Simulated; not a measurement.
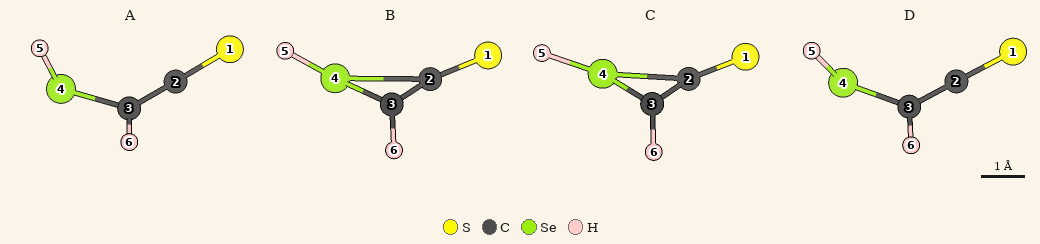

4 geometries from one relaxation of C2H2SSe, in shuffled order. The picture is a ball-and-stick view, seen at a tilt.

The run was meant to prepare an end point of a later path (hydrogen shift) calculation, from a guessed geometry; whether the relaxed structure still is that end point isn't judged here.

The calculation used RKS r2SCANh-D4/def2-SVP. (no spin polarisation; force threshold 0.02 eV/Å; at most 50 steps)

Put them in the order of the run, from the start to the converged end.

C, B, D, A. They are steps 0, 2, 4, 10, at +4.092 eV, +0.944 eV, +0.213 eV relative to the last. After 10 geometry steps the energy has fallen by 4.092 eV. The largest force component goes from 9.7 to 0.013 eV/Å. The atom that moves furthest after the best rigid fit is Se4 (0.74 Å). Largest moves by element: Se 0.74 Å, H 0.57 Å, C 0.50 Å, S 0.23 Å. Near-neighbour distances that change, for instance: C2–Se4 2.032 → 2.764 Å, S1–Se4 3.413 → 4.091 Å, C3–Se4 1.701 → 1.912 Å, C2–C3 1.472 → 1.315 Å. Among the angles between lasting bonds that change: C2–C3–Se4 79.3° → 116.6°, C3–Se4–H5 133.3° → 96.3°, S1–C2–C3 147.4° → 179.0°. The run took 41 s on 2 threads of Arm Neoverse V2 (shared host), peak memory 0.2 GiB.
